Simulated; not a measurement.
**CH4FInO: density, localisation and related maps**

Input file:

```
basis:
  gaussian: {orbitals: def2-TZVPD}
crystal:
  periodic: [false, false, false]
  atoms:
    - {symbol: C, position_ang: [-0.449186, 1.254153, -0.548313]}
    - {symbol: F, position_ang: [-3.024892, -0.735969, -1.759816]}
    - {symbol: In, position_ang: [-3.577052, -0.405173, 0.219385]}
    - {symbol: O, position_ang: [-1.835254, 1.167725, -0.744460]}
    - {symbol: H, position_ang: [-0.259270, 1.859767, 0.350057]}
    - {symbol: H, position_ang: [0.050280, 1.749720, -1.399412]}
    - {symbol: H, position_ang: [0.025083, 0.266196, -0.401078]}
    - {symbol: H, position_ang: [-2.054772, 0.534896, -1.476873]}
magnetization: {spin_polarized: false}
hamiltonian: {xc: pbe0}
output: {forces: true, orbitals: {seedname: orbitals}}
```

Launched as:

```sh
dft run input.yaml --threads 1 --pin off --max-ram 2610MiB --events-out events.jsonl --progress --plain --runs-dir runs
```

Geometry: PBE0-D3(BJ)/def2-SVP; core potentials replace the inner electrons of In.

Method: isolated molecule in a Gaussian basis; Kohn-Sham density functional theory, functional PBE0.

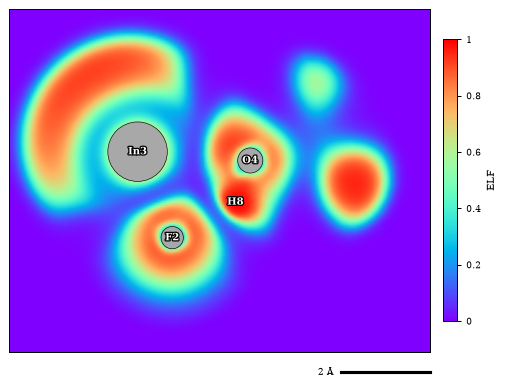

Figure 1. ELF on the plane of atoms In3, O4 and H8. Grey discs cover the atomic cores.

What does the map show?

Answer. Atoms in the plane: F, In, O and H. In–F (2.08 Å): the ELF peaks at about 0.85 in the valence shell of F, 0.6 Å from its nucleus, and drops to about 0.10 between the two atoms. In–O (2.54 Å): the ELF is about 0.10 at the midpoint. O–H (0.99 Å): the ELF climbs to about 1 towards the hydrogen, as it does in any bond to H; an ordinary covalent bond to hydrogen. The ELF also peaks beside F2, away from the bonds: lone-pair regions.

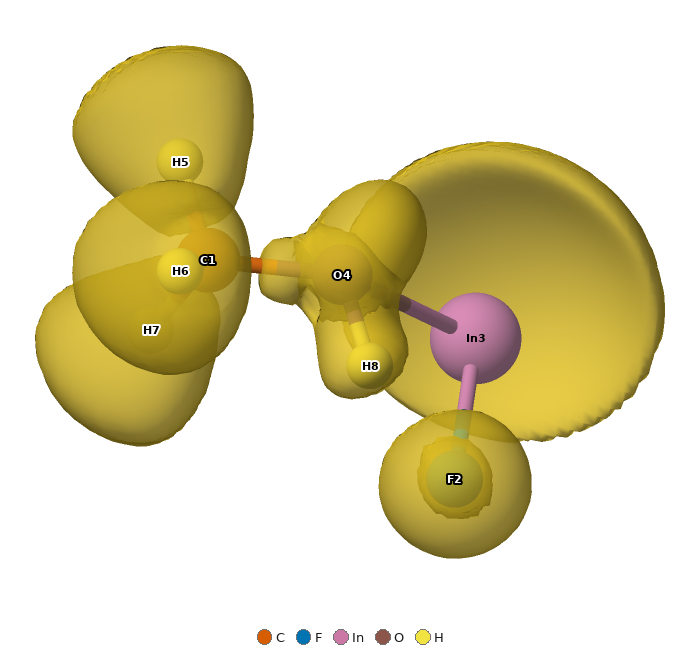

Figure 2. Isosurface of the ELF at 0.75 (yellow), seen at an oblique angle. Core shells and regions of very low density are left out.

Describe the localisation domains.

Answer. The surface consists of three regions around hydrogen nuclei, one lobe on In, pointing away from the bonds (lone pairs), one region wrapped around F (its valence shell) and one joined region spread over several atoms (H, O), in which their bonds and any lone pairs are merged. Along the contacts the grid gives the following. C–O (1.40 Å): the ELF peaks at about 0.90 between the atoms: a shared but strongly polarised pair.

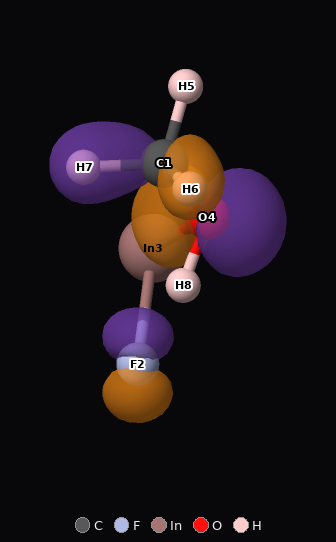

Figure 3. The HOMO−1 at ±0.2 Å⁻³ᐟ² (orange and purple are the two phases), seen at an oblique angle.

What is the character of this orbital?

Answer. By Hirshfeld shares it lies mainly on O4 (about 50 %), F2 (about 15 %), C1 (about 15 %), H7 (about 10 %), In3 (about 5 %) and H6 (about 5 %). Its energy is −8.44 eV.

Timing: the run behind this (8 atoms in its input) took 13 s on one thread of Arm Neoverse V2. The host was shared with other jobs. The program was a development build.
